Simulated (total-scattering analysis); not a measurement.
# Liquid P: g(r) and the number of neighbours

Liquid P at 1170 K, in a periodic box of 64 atoms; ab initio molecular dynamics, DFT, PBE, plane waves, PAW, Nose-Hoover chain, no spin, fixed volume, run in the unnamed code. The density is 1.70 g/cm³. All curves are averages over 0.8 ps. That is long enough for bond lengths and angles, too short for slow changes of the network. How it was made: a classical melt of Si with the elements renamed and the cell rescaled, run at 1170 K first.

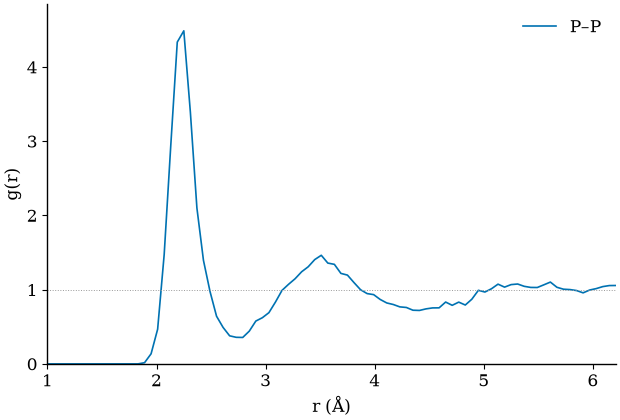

The P–P curve has its first peak at 2.23 Å and its first minimum at 2.76 Å. Counting up to there gives 3.01 P atoms around each P. g(r) doesn't fall to zero there (it stays at 0.38), so the count depends somewhat on where the shell is taken to end.

Values given without a source come from calculations.

Measured cost: 56 min on 4 threads of Arm Neoverse V2, shared host (unnamed code, dynamics of 527 steps, PBE, P, 64 atoms, k-mesh 1×1×1, cutoff 420 eV).
